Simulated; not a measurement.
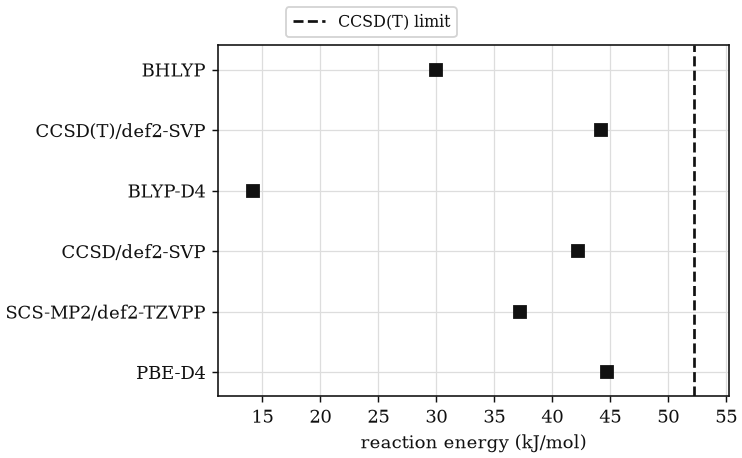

Electronic reaction energy of CH₇ClSiSn ([CH3][SnH]([SiH3])[Cl]) → CH₃ClSn ([CH3][Sn][Cl]) [singlet] + SiH₄ ([SiH4]) (SMILES in brackets) at several levels (functionals in def2-TZVPP unless a basis is named), isolated molecules at PBE0-D4 triple-zeta geometries, minima by their frequencies, no zero-point or thermal terms. The line is frozen-core CCSD(T) at the basis limit (MP2 extrapolated from triple and quadruple zeta, plus CCSD(T) less MP2 in a smaller set). No dispersion term is added to BHLYP. The distance of CCSD(T)/def2-SVP, CCSD/def2-SVP and SCS-MP2/def2-TZVPP to the limit includes basis error. Core potentials past Kr.

Which level comes closest to the line (CCSD(T) limit), and which misses most?

Closest PBE-D4 (44.7 kJ/mol), against 52.2 kJ/mol; farthest BLYP-D4 (14.2 kJ/mol).

What do zero-point energy and temperature add?

Zero-point change −5.0 kJ/mol; at 298.15 K and 1 bar the CCSD(T) limit plus thermal terms gives an enthalpy of reaction of 48.3 and a free energy of 9.9 kJ/mol (harmonic PBE0-D4 modes, ideal gas).

Caveats: outer-core shells are correlated without core-valence functions, which makes the correlated values less sure; spin-orbit coupling is left out, and with Sn it can shift these values.
